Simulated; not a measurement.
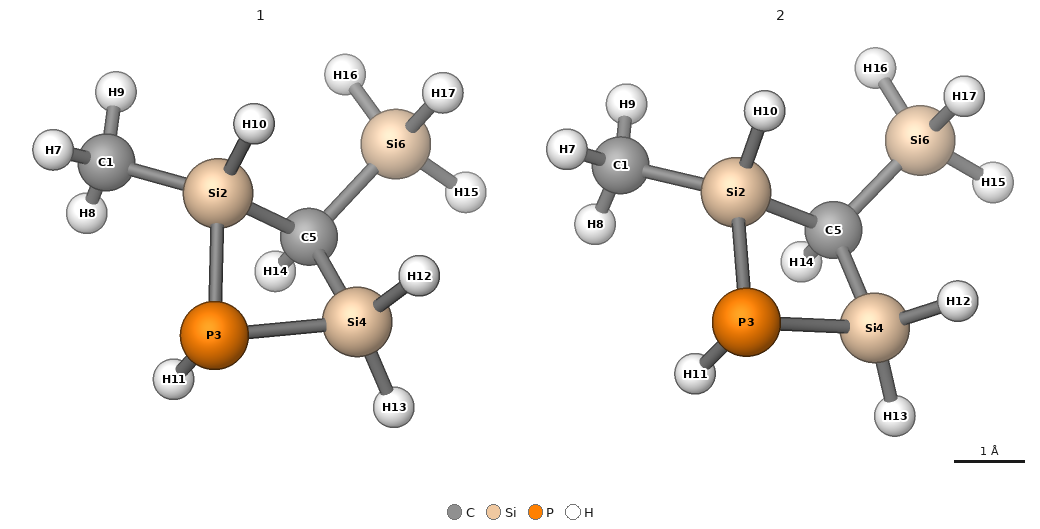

Two geometries of C₂H₁₁PSi₃, drawn at one scale. One is the start of a relaxation, the other its converged end. The picture is a ball-and-stick view, seen at a tilt.

Method: UKS PBE/STO-3G. Set-up: collinear spin; force threshold 0.02 eV/Å; at most 50 steps.

Which one is relaxed?

Answer. Structure 2 is the relaxed one. The run was meant to prepare an end point of a later path (hydrogen shift) calculation, from a guessed geometry; whether the relaxed structure still is that end point isn't judged here. After 10 geometry steps the energy has fallen by 25.6 kcal/mol. Largest force component: 3.8 eV/Å at the start, 0.0055 eV/Å at the end. H12 moves most after the best rigid fit: 0.61 Å. Largest moves by element: H 0.61 Å, P 0.46 Å, Si 0.24 Å, C 0.14 Å. Some distances before and after: P3–Si4 2.172 → 2.248 Å, C5–Si6 1.946 → 1.877 Å, C1–H9 1.173 → 1.104 Å, Si4–C5 1.978 → 1.909 Å. Bond angles that change, for instance: Si4–P3–H11 100.7° → 90.8°, H12–Si4–H13 117.3° → 107.5°, C5–Si4–H13 107.1° → 114.9°. The run took 71 s on 1 thread of Arm Neoverse V2 (shared host), peak memory 0.18 GiB.

Limits of the set-up: STO-3G is a minimal basis, so the numbers are rough.
